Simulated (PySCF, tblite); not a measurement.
# C₇H₅F₃: changes of charge, part 2 of 2

tblite 0.8.0 and PySCF 2.14.0. Atoms count from 0.

### 9 Optimising the geometry at PBE0-D3(BJ)/ma-def2-SVP

This step treats C₇H₅F₃+ (doublet), labelled `FC(F)(F)[C]1C=CC=C[CH+]1` (the label fixes atoms and charge, not where charge and spin sit).

What the job is given:

```
{"job": {"xc": "PBE0", "basis": "ma-def2-SVP", "d3": "d3bj", "grid": 1, "kind": "geom"}, "charge": 1, "multiplicity": 2}
F      2.658158    -0.229245    -1.252370
C      2.214001     0.037731    -0.030359
F      2.719436     1.194354     0.362765
F      2.654618    -0.919695     0.788626
C      0.678921     0.036945     0.005039
C     -0.018494    -1.125434    -0.330185
C     -1.405609    -1.154092    -0.419860
C     -2.102613    -0.032259     0.004882
C     -1.398401     1.122271     0.326416
C     -0.008644     1.160901     0.431674
H      0.521647    -2.068760    -0.397573
H     -1.932198    -2.046975    -0.724903
H     -3.184783    -0.065376     0.049312
H     -1.931153     2.072557     0.357469
H      0.525812     2.049071     0.742197
```

Output:

```text
step   0  E = -567.94554739  max force = 0.037088
step   1  E = -567.95125117  max force = 0.013369
step   2  E = -567.95273105  max force = 0.006660
step   3  E = -567.95019868  max force = 0.022398
step   4  E = -567.95217800  max force = 0.014213
step   5  E = -567.95314582  max force = 0.005965
step   6  E = -567.95339090  max force = 0.004882
step   7  E = -567.95334442  max force = 0.002461
step   8  E = -567.95343051  max force = 0.003720
step   9  E = -567.95347028  max force = 0.000641
step  10  E = -567.95347801  max force = 0.001375
step  11  E = -567.95348509  max force = 0.000825
step  12  E = -567.95348280  max force = 0.000268
step  13  E = -567.95348327  max force = 0.000180
optimisation converged
```

Run time: 7.2 min. Hardware: 1 thread of Arm Neoverse V2, shared host; peak memory 0.86 GiB.

The steps of the relaxation: (the energy doesn't fall at every step)

```tsv
step	energy from step 0 (eV)	largest force component (eV/Å)
0	0.0000	1.9071
1	-0.1552	0.6875
2	-0.1955	0.3425
3	-0.1266	1.1518
4	-0.1804	0.7309
5	-0.2068	0.3067
6	-0.2134	0.2510
7	-0.2122	0.1265
8	-0.2145	0.1913
9	-0.2156	0.0330
10	-0.2158	0.0707
11	-0.2160	0.0424
12	-0.2159	0.0138
13	-0.2159	0.0093
```

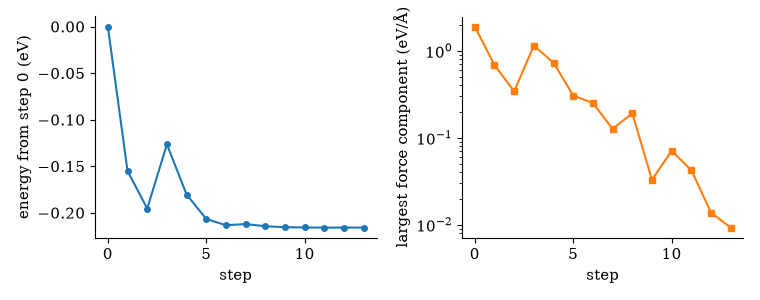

Energy and largest force along the relaxation.

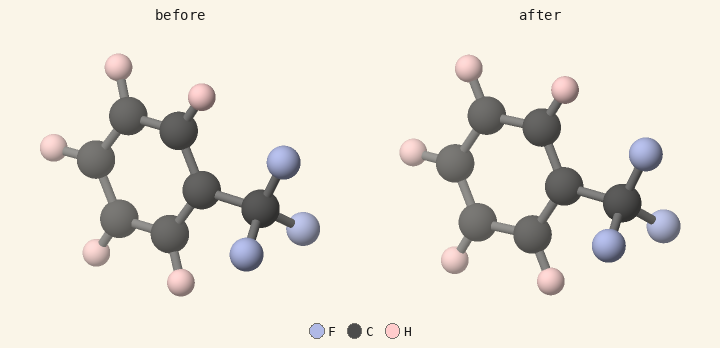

The geometry before (left) and after (right).

Distances of close pairs at the start and the end, largest changes first:

```tsv
bond	before (Å)	after (Å)	change (Å)
C7–C8	1.390	1.426	+0.036
C8–C9	1.394	1.431	+0.036
C5–C6	1.390	1.426	+0.035
C4–C5	1.396	1.432	+0.035
C4–C9	1.385	1.368	-0.017
C1–C4	1.535	1.520	-0.016
C6–C7	1.387	1.372	-0.015
C6–H11	1.081	1.092	+0.012
```

The next job starts from the end point, and lists it.

```tsv
at the end point	value
point group (found at 0.08 Å tolerance)	Cs
rotational constants (GHz, main isotopes)	2.847, 0.938, 0.805
⟨S²⟩	0.769
```

### 10 Single point (C7H5F3): B3LYP-D3(BJ)/ma-def2-SVP

Geometry: PBE0-D3(BJ)/ma-def2-SVP, that of another charge or spin state.

What the job is given:

```
{"job": {"kind": "sp", "xc": "B3LYP", "basis": "ma-def2-SVP", "d3": "d3bj", "grid": 2}, "charge": 0, "multiplicity": 1}
F      2.665523    -0.200885    -1.210750
C      2.226119     0.135891    -0.002025
F      2.676121     1.338780     0.306537
F      2.694716    -0.745487     0.875772
C      0.706938     0.097592     0.008942
C      0.062466    -1.145453    -0.289266
C     -1.358661    -1.259462    -0.297847
C     -2.122197    -0.154747    -0.016516
C     -1.476186     1.082248     0.278535
C     -0.050704     1.201725     0.289477
H      0.675982    -2.024462    -0.514458
H     -1.816860    -2.223929    -0.528642
H     -3.213433    -0.206006    -0.014208
H     -2.083910     1.964467     0.503088
H      0.416657     2.161894     0.519611
```

Output:

```text
coarse grid: 13960 points
cycle   1  E = -568.6875033571  dE =  1.585e+00  |g| = 8.550e-01  |ddm| = 1.057e+01
cycle   2  E = -568.5385083997  dE =  1.490e-01  |g| = 1.292e+00  |ddm| = 3.031e+00
cycle   3  E = -568.8209146067  dE = -2.824e-01  |g| = 9.741e-02  |ddm| = 1.781e+00
cycle   4  E = -568.8222206268  dE = -1.306e-03  |g| = 6.681e-02  |ddm| = 2.863e-01
cycle   5  E = -568.8234246908  dE = -1.204e-03  |g| = 1.547e-02  |ddm| = 1.279e-01
cycle   6  E = -568.8234844744  dE = -5.978e-05  |g| = 3.821e-03  |ddm| = 3.232e-02
cycle   7  E = -568.8234882131  dE = -3.739e-06  |g| = 5.981e-04  |ddm| = 1.020e-02
final grid: 140128 points
cycle   8  E = -568.9125902145  dE = -4.430e-05  |g| = 5.373e-03  |ddm| = 3.177e-01
cycle   9  E = -568.9125859318  dE =  4.283e-06  |g| = 7.264e-03  |ddm| = 2.235e-02
cycle  10  E = -568.9125966005  dE = -1.067e-05  |g| = 5.394e-04  |ddm| = 1.221e-02
cycle  11  E = -568.9125966546  dE = -5.408e-08  |g| = 2.063e-04  |ddm| = 1.299e-03
cycle  12  E = -568.9125966633  dE = -8.678e-09  |g| = 8.774e-05  |ddm| = 5.256e-04
converged SCF energy = -568.9125966633
```

Wall time 10 s (1 thread of Arm Neoverse V2, shared host); peak memory 0.67 GiB.

### 11 Single point (C₇H₅F₃+ (doublet), FC(F)(F)[C]1C=CC=C[CH+]1): B3LYP-D3(BJ)/ma-def2-SVP

Geometry: PBE0-D3(BJ)/ma-def2-SVP.

Settings changed since step 10:

```diff
@@ -1,2 +1,2 @@
-{"job": {"kind": "sp", "xc": "B3LYP", "basis": "ma-def2-SVP", "d3": "d3bj", "grid": 2}, "charge": 0, "multiplicity": 1}
+{"job": {"kind": "sp", "xc": "B3LYP", "basis": "ma-def2-SVP", "d3": "d3bj", "grid": 2}, "charge": 1, "multiplicity": 2}
 F      2.665523    -0.200885    -1.210750
```

Output:

```text
final grid: 140128 points
cycle   1  E = -568.5267328310  dE =  7.992e-05  |g| = 2.627e-01  |ddm| = 1.474e+00
cycle   2  E = -568.5139883841  dE =  1.274e-02  |g| = 3.089e-01  |ddm| = 1.314e+00
cycle   3  E = -568.5643104267  dE = -5.032e-02  |g| = 2.476e-02  |ddm| = 6.728e-01
cycle   4  E = -568.5645670067  dE = -2.566e-04  |g| = 7.993e-03  |ddm| = 4.867e-02
cycle   5  E = -568.5645947790  dE = -2.777e-05  |g| = 4.934e-03  |ddm| = 2.245e-02
cycle   6  E = -568.5646088157  dE = -1.404e-05  |g| = 2.127e-03  |ddm| = 1.031e-02
cycle   7  E = -568.5646115035  dE = -2.688e-06  |g| = 8.262e-04  |ddm| = 5.144e-03
cycle   8  E = -568.5646119914  dE = -4.879e-07  |g| = 3.926e-04  |ddm| = 2.629e-03
cycle   9  E = -568.5646121042  dE = -1.127e-07  |g| = 1.200e-04  |ddm| = 1.035e-03
cycle  10  E = -568.5646121233  dE = -1.919e-08  |g| = 5.824e-05  |ddm| = 3.706e-04
cycle  11  E = -568.5646121404  dE = -1.710e-08  |g| = 5.356e-05  |ddm| = 3.895e-04
cycle  12  E = -568.5646121471  dE = -6.679e-09  |g| = 3.398e-05  |ddm| = 1.952e-04
converged SCF energy = -568.5646121471
```

It took 25 s on 1 thread of Arm Neoverse V2, shared host; peak memory 0.73 GiB.

### 12 Single point (C₇H₅F₃): B3LYP-D3(BJ)/ma-def2-SVP in dichloromethane

Geometry: PBE0-D3(BJ)/ma-def2-SVP.

What the job is given:

```
{"job": {"kind": "sp", "xc": "B3LYP", "basis": "ma-def2-SVP", "d3": "d3bj", "grid": 2, "solvent": "dichloromethane"}, "charge": 0, "multiplicity": 1}
F      2.664488     0.014638    -1.237788
C      2.187370     0.010374     0.018357
F      2.701496     1.079920     0.634682
F      2.693394    -1.077280     0.616268
C      0.683366     0.009591     0.033705
C      0.003032    -1.172776    -0.267962
C     -1.388560    -1.178592    -0.301631
C     -2.099341    -0.007342    -0.036843
C     -1.417077     1.170607     0.262355
C     -0.023438     1.182803     0.297244
H      0.563963    -2.087421    -0.471426
H     -1.921638    -2.103134    -0.534197
H     -3.191609    -0.014435    -0.062161
H     -1.971947     2.087679     0.472337
H      0.516027     2.101383     0.534015
```

Output:

```text
final grid: 140128 points
cycle   1  E = -568.9243373599  dE = -3.716e-04  |g| = 1.516e-02  |ddm| = 8.159e-01
cycle   2  E = -568.9242901263  dE =  4.723e-05  |g| = 2.039e-02  |ddm| = 1.236e-01
cycle   3  E = -568.9243962745  dE = -1.061e-04  |g| = 3.148e-03  |ddm| = 3.831e-02
cycle   4  E = -568.9243987133  dE = -2.439e-06  |g| = 7.606e-04  |ddm| = 6.712e-03
cycle   5  E = -568.9243988498  dE = -1.366e-07  |g| = 2.708e-04  |ddm| = 1.983e-03
cycle   6  E = -568.9243988642  dE = -1.436e-08  |g| = 7.456e-05  |ddm| = 8.271e-04
cycle   7  E = -568.9243988653  dE = -1.112e-09  |g| = 2.354e-05  |ddm| = 2.425e-04
converged SCF energy = -568.9243988653
```

Wall time 11 s (1 thread of Arm Neoverse V2, shared host); peak memory 0.78 GiB.

### 13 Single point (C₇H₅F₃+ (doublet), FC(F)(F)[C]1C=CC=C[CH+]1): B3LYP-D3(BJ)/ma-def2-SVP in dichloromethane

Geometry: PBE0-D3(BJ)/ma-def2-SVP.

What the job is given:

```
{"job": {"kind": "sp", "xc": "B3LYP", "basis": "ma-def2-SVP", "d3": "d3bj", "grid": 2, "solvent": "dichloromethane"}, "charge": 1, "multiplicity": 2}
F      2.665523    -0.200885    -1.210750
C      2.226119     0.135891    -0.002025
F      2.676121     1.338780     0.306537
F      2.694716    -0.745487     0.875772
C      0.706938     0.097592     0.008942
C      0.062466    -1.145453    -0.289266
C     -1.358661    -1.259462    -0.297847
C     -2.122197    -0.154747    -0.016516
C     -1.476186     1.082248     0.278535
C     -0.050704     1.201725     0.289477
H      0.675982    -2.024462    -0.514458
H     -1.816860    -2.223929    -0.528642
H     -3.213433    -0.206006    -0.014208
H     -2.083910     1.964467     0.503088
H      0.416657     2.161894     0.519611
```

Output:

```text
final grid: 140128 points
cycle   1  E = -568.6483803543  dE = -1.272e-03  |g| = 2.145e-02  |ddm| = 7.397e-01
cycle   2  E = -568.6481516248  dE =  2.287e-04  |g| = 3.097e-02  |ddm| = 9.510e-02
cycle   3  E = -568.6485937863  dE = -4.422e-04  |g| = 5.035e-03  |ddm| = 4.274e-02
cycle   4  E = -568.6486094187  dE = -1.563e-05  |g| = 1.672e-03  |ddm| = 9.503e-03
cycle   5  E = -568.6486145824  dE = -5.164e-06  |g| = 1.014e-03  |ddm| = 5.316e-03
cycle   6  E = -568.6486197607  dE = -5.178e-06  |g| = 8.728e-04  |ddm| = 6.694e-03
cycle   7  E = -568.6486240308  dE = -4.270e-06  |g| = 3.700e-04  |ddm| = 8.198e-03
cycle   8  E = -568.6486258856  dE = -1.855e-06  |g| = 3.954e-04  |ddm| = 6.904e-03
cycle   9  E = -568.6486262912  dE = -4.056e-07  |g| = 1.028e-04  |ddm| = 3.890e-03
cycle  10  E = -568.6486263203  dE = -2.910e-08  |g| = 7.622e-05  |ddm| = 5.902e-04
cycle  11  E = -568.6486263302  dE = -9.862e-09  |g| = 2.450e-05  |ddm| = 4.392e-04
converged SCF energy = -568.6486263302
```

Run time: 24 s. Hardware: 1 thread of Arm Neoverse V2, shared host; peak memory 0.79 GiB.

### 14 Single point (C7H5F3): B3LYP-D3(BJ)/ma-def2-SVP in dimethylsulfoxide

Geometry: PBE0-D3(BJ)/ma-def2-SVP.

What the job is given:

```
{"job": {"kind": "sp", "xc": "B3LYP", "basis": "ma-def2-SVP", "d3": "d3bj", "grid": 2, "solvent": "dimethylsulfoxide"}, "charge": 0, "multiplicity": 1}
F      2.664488     0.014638    -1.237788
C      2.187370     0.010374     0.018357
F      2.701496     1.079920     0.634682
F      2.693394    -1.077280     0.616268
C      0.683366     0.009591     0.033705
C      0.003032    -1.172776    -0.267962
C     -1.388560    -1.178592    -0.301631
C     -2.099341    -0.007342    -0.036843
C     -1.417077     1.170607     0.262355
C     -0.023438     1.182803     0.297244
H      0.563963    -2.087421    -0.471426
H     -1.921638    -2.103134    -0.534197
H     -3.191609    -0.014435    -0.062161
H     -1.971947     2.087679     0.472337
H      0.516027     2.101383     0.534015
```

Output:

```text
final grid: 140128 points
cycle   1  E = -568.9251146474  dE = -4.991e-04  |g| = 1.689e-02  |ddm| = 9.352e-01
cycle   2  E = -568.9250687398  dE =  4.591e-05  |g| = 2.176e-02  |ddm| = 1.481e-01
cycle   3  E = -568.9251873796  dE = -1.186e-04  |g| = 3.350e-03  |ddm| = 4.074e-02
cycle   4  E = -568.9251901481  dE = -2.768e-06  |g| = 8.706e-04  |ddm| = 7.454e-03
cycle   5  E = -568.9251903315  dE = -1.834e-07  |g| = 3.237e-04  |ddm| = 2.673e-03
cycle   6  E = -568.9251903527  dE = -2.117e-08  |g| = 8.795e-05  |ddm| = 1.079e-03
cycle   7  E = -568.9251903542  dE = -1.500e-09  |g| = 2.631e-05  |ddm| = 2.800e-04
converged SCF energy = -568.9251903542
```

It took 11 s on 1 thread of Arm Neoverse V2, shared host; peak memory 0.78 GiB.

### 15 Single point (C7H5F3+ (doublet), FC(F)(F)[C]1C=CC=C[CH+]1): B3LYP-D3(BJ)/ma-def2-SVP in dimethylsulfoxide

Geometry: PBE0-D3(BJ)/ma-def2-SVP.

What the job is given:

```
{"job": {"kind": "sp", "xc": "B3LYP", "basis": "ma-def2-SVP", "d3": "d3bj", "grid": 2, "solvent": "dimethylsulfoxide"}, "charge": 1, "multiplicity": 2}
F      2.665523    -0.200885    -1.210750
C      2.226119     0.135891    -0.002025
F      2.676121     1.338780     0.306537
F      2.694716    -0.745487     0.875772
C      0.706938     0.097592     0.008942
C      0.062466    -1.145453    -0.289266
C     -1.358661    -1.259462    -0.297847
C     -2.122197    -0.154747    -0.016516
C     -1.476186     1.082248     0.278535
C     -0.050704     1.201725     0.289477
H      0.675982    -2.024462    -0.514458
H     -1.816860    -2.223929    -0.528642
H     -3.213433    -0.206006    -0.014208
H     -2.083910     1.964467     0.503088
H      0.416657     2.161894     0.519611
```

Output:

```text
final grid: 140128 points
cycle   1  E = -568.6573763415  dE = -1.657e-03  |g| = 2.358e-02  |ddm| = 8.342e-01
cycle   2  E = -568.6571395684  dE =  2.368e-04  |g| = 3.317e-02  |ddm| = 1.025e-01
cycle   3  E = -568.6576343094  dE = -4.947e-04  |g| = 5.230e-03  |ddm| = 4.505e-02
cycle   4  E = -568.6576516853  dE = -1.738e-05  |g| = 1.865e-03  |ddm| = 1.022e-02
cycle   5  E = -568.6576583326  dE = -6.647e-06  |g| = 1.179e-03  |ddm| = 6.069e-03
cycle   6  E = -568.6576648944  dE = -6.562e-06  |g| = 9.506e-04  |ddm| = 7.502e-03
cycle   7  E = -568.6576701488  dE = -5.254e-06  |g| = 4.173e-04  |ddm| = 8.889e-03
cycle   8  E = -568.6576726738  dE = -2.525e-06  |g| = 4.223e-04  |ddm| = 8.363e-03
cycle   9  E = -568.6576731249  dE = -4.511e-07  |g| = 1.156e-04  |ddm| = 4.027e-03
cycle  10  E = -568.6576731621  dE = -3.721e-08  |g| = 8.704e-05  |ddm| = 6.511e-04
cycle  11  E = -568.6576731758  dE = -1.363e-08  |g| = 2.908e-05  |ddm| = 5.528e-04
cycle  12  E = -568.6576731783  dE = -2.514e-09  |g| = 1.935e-05  |ddm| = 1.819e-04
converged SCF energy = -568.6576731783
```

Run time: 26 s. Hardware: 1 thread of Arm Neoverse V2, shared host; peak memory 0.79 GiB.

### 16 Single point (C₇H₅F₃− (doublet)): B3LYP-D3(BJ)/ma-def2-SVP

Geometry: PBE0-D3(BJ)/ma-def2-SVP, that of another charge or spin state.

What the job is given:

```
{"job": {"kind": "sp", "xc": "B3LYP", "basis": "ma-def2-SVP", "d3": "d3bj", "grid": 2}, "charge": -1, "multiplicity": 2}
F      2.664488     0.014638    -1.237788
C      2.187370     0.010374     0.018357
F      2.701496     1.079920     0.634682
F      2.693394    -1.077280     0.616268
C      0.683366     0.009591     0.033705
C      0.003032    -1.172776    -0.267962
C     -1.388560    -1.178592    -0.301631
C     -2.099341    -0.007342    -0.036843
C     -1.417077     1.170607     0.262355
C     -0.023438     1.182803     0.297244
H      0.563963    -2.087421    -0.471426
H     -1.921638    -2.103134    -0.534197
H     -3.191609    -0.014435    -0.062161
H     -1.971947     2.087679     0.472337
H      0.516027     2.101383     0.534015
```

Output:

```text
final grid: 140128 points
cycle   1  E = -568.7467708658  dE =  1.198e-01  |g| = 4.620e-01  |ddm| = 1.893e+03
cycle   2  E = -568.5497062709  dE =  1.971e-01  |g| = 7.973e-01  |ddm| = 1.892e+03
cycle   3  E = -568.8831121435  dE = -3.334e-01  |g| = 1.436e-01  |ddm| = 2.004e+01
cycle   4  E = -568.8932412421  dE = -1.013e-02  |g| = 7.996e-02  |ddm| = 1.171e+01
cycle   5  E = -568.8961624940  dE = -2.921e-03  |g| = 3.220e-02  |ddm| = 1.777e+00
cycle   6  E = -568.8967570367  dE = -5.945e-04  |g| = 1.301e-02  |ddm| = 2.683e+00
cycle   7  E = -568.8968671457  dE = -1.101e-04  |g| = 3.731e-03  |ddm| = 4.114e+00
cycle   8  E = -568.8968833710  dE = -1.623e-05  |g| = 1.704e-03  |ddm| = 3.061e+00
cycle   9  E = -568.8968922043  dE = -8.833e-06  |g| = 7.882e-04  |ddm| = 2.728e+00
cycle  10  E = -568.8968975522  dE = -5.348e-06  |g| = 5.161e-04  |ddm| = 2.260e+00
cycle  11  E = -568.8968998204  dE = -2.268e-06  |g| = 3.248e-04  |ddm| = 1.088e+00
cycle  12  E = -568.8969025765  dE = -2.756e-06  |g| = 1.905e-04  |ddm| = 1.628e+00
cycle  13  E = -568.8969041735  dE = -1.597e-06  |g| = 1.715e-04  |ddm| = 1.370e+00
cycle  14  E = -568.8969046999  dE = -5.264e-07  |g| = 5.225e-05  |ddm| = 8.217e-01
cycle  15  E = -568.8969047738  dE = -7.390e-08  |g| = 3.651e-05  |ddm| = 2.137e-01
cycle  16  E = -568.8969047947  dE = -2.090e-08  |g| = 2.254e-05  |ddm| = 1.491e-01
cycle  17  E = -568.8969047984  dE = -3.670e-09  |g| = 1.405e-05  |ddm| = 4.201e-02
converged SCF energy = -568.8969047984
```

It took 34 s on 1 thread of Arm Neoverse V2, shared host; peak memory 0.76 GiB.

### 17 Changes of charge: B3LYP-D3(BJ)/ma-def2-SVP

This step combines the energies above: geometries from PBE0-D3(BJ)/ma-def2-SVP, zero-point and thermal terms from GFN2-xTB.

Settings changed since step 16:

```diff
@@ -1,2 +1,2 @@
-{"job": {"kind": "sp", "xc": "B3LYP", "basis": "ma-def2-SVP", "d3": "d3bj", "grid": 2}, "charge": -1, "multiplicity": 2}
+{"job": {"kind": "rx", "dirs": [1, -1], "geom": {"xc": "PBE0", "basis": "ma-def2-SVP", "d3": "d3bj", "grid": 1}, "level": {"xc": "B3LYP", "basis": "ma-def2-SVP", "d3": "d3bj", "solvents": ["dichloromethane", "dimethylsulfoxide"]}}, "charge": 0, "multiplicity": 1}
 F      2.664488     0.014638    -1.237788
```

Output (the driver's rows laid out field by field):

```text
ionisation and electron attachment, B3LYP-D3(BJ)/ma-def2-SVP // PBE0-D3(BJ)/ma-def2-SVP

row 1
  change                  oxidation
  charge                  1
  multiplicity            2
  vertical_ev             9.8542
  vertical_s2             0.762
  formula                 C7H5F3
  smiles                  FC(F)(F)[C]1C=CC=C[CH+]1
  kept                    yes
  pieces                  1
  point_group             Cs
  adiabatic_electronic_ev 9.6597
  adiabatic_ev            9.5294
  free_energy_ev          9.5203
  s2                      0.763
  bonds_moved             8 9 1.394 1.431; 4 5 1.397 1.432; 5 6 1.392 1.426; 7 8 1.394 1.426
  spin_on                 8 C 0.446; 5 C 0.444
  charge_moved            8 C 0.184; 5 C 0.178
  vertical_back_ev        9.4691
  relaxation_parent_ev    0.1906
  relaxation_ion_ev       0.1945
  reorganisation_ev       0.3851
  solution                solvent dichloromethane, absolute_potential_v 7.3647, solvation_parent_kj -12.6, solvation_ion_kj -220.58; solvent dimethylsulfoxide, absolute_potential_v 7.1401, solvation_parent_kj -14.68, solvation_ion_kj -244.33

row 2
  change                  reduction
  charge                  -1
  multiplicity            2
  vertical_ev             -0.6176
  vertical_s2             0.757
  left_out                yes
```

Wall time 14 min (1 thread of Arm Neoverse V2, shared host); peak memory 0.54 GiB.

Energy taken up on oxidation, or given off on reduction (eV; adiabatic with zero-point energy):

```tsv
change	product	vertical	adiabatic	free energy	reorganisation	⟨S²⟩
oxidation (multiplicity 2)	FC(F)(F)[C]1C=CC=C[CH+]1	9.85	9.53	9.52	0.39	0.76
reduction (multiplicity 2)	–	-0.62	–	–	–	–
```

On oxidation to multiplicity 2 charge changes most on C8 (+0.18 e), C5 (+0.18 e); the spin sits on C8 (0.45), C5 (0.44); the bond C8–C9 goes from 1.394 to 1.431 Å; the absolute potential is 7.36 V in dichloromethane, 7.14 V in dimethylsulfoxide.

### 18 Outcome

This closing draws on all 2 parts.

```
                                    quantity                                                      value
   strongest single infrared mode (GFN2-xTB)                                      1029 cm⁻¹, 314 km/mol
                zero-point energy (GFN2-xTB)                                              63.4 kcal/mol
                                 point group                                                         C1
        rotational constants (main isotopes)                                       2.85, 0.95, 0.81 GHz
ionisation energy (B3LYP-D3(BJ)/ma-def2-SVP)                        vertical 9.85 eV, adiabatic 9.53 eV
electron affinity (B3LYP-D3(BJ)/ma-def2-SVP)  vertical -0.62 eV (unbound: the value hangs on the basis)
```

No mode is imaginary among the 39: a minimum at this level. The strongest single mode, at 1029 cm⁻¹, moves mainly C1. GFN2-xTB is a fitted tight-binding method: band positions and strengths are rough. Its intensities can rank the bands wrongly. Relaxing lowered the energy by 0.037 eV in 9 steps; the close pair that moved most is C8–H13, from 1.079 to 1.092 Å (PBE0/ma-def2-SVP). No frequency check was run at this level, so the end point may be a saddle. At B3LYP-D3(BJ)/ma-def2-SVP, relaxation with the zero-point term after oxidation moves the energy taken up from 9.85 eV (vertical) to 9.53 eV (adiabatic, with zero-point energy).
